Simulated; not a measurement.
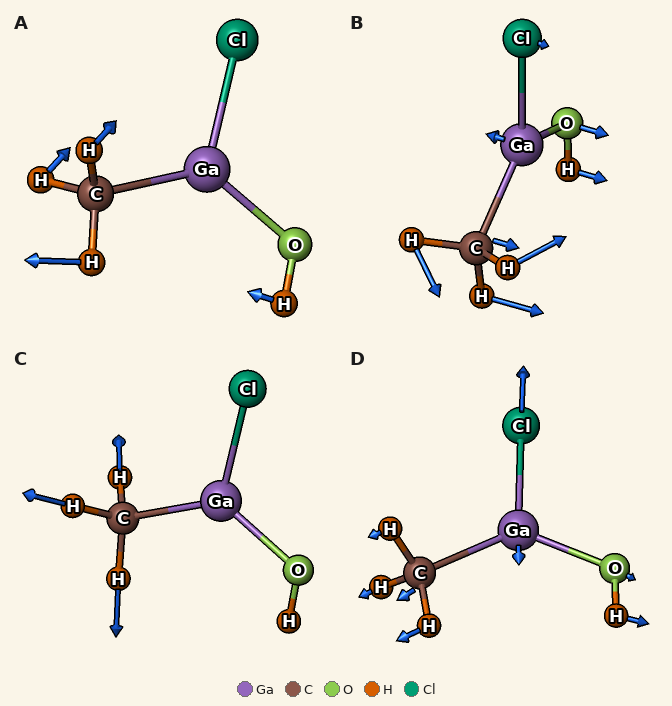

4 normal modes of one molecule or complex, as arrows. Harmonic vibrations computed with RKS PBE0-D4/def2-TZVP at a stationary point of the same level.

### Match the panels to the wavenumbers 162 cm⁻¹, 415 cm⁻¹, 753 cm⁻¹, 3065 cm⁻¹.

A: 753 cm⁻¹, Ga–C–H bending
B: 162 cm⁻¹, a torsion or out-of-plane motion in which bond lengths and bond angles hardly change
C: 3065 cm⁻¹, in-phase stretching of 3 C–H bonds
D: 415 cm⁻¹, Ga–Cl stretching

The PBE0-D4/def2-TZVP vibrational analysis behind this (8 atoms in its input) took 89 s of wall time on 4 threads (processor not recorded). The program was a development build.
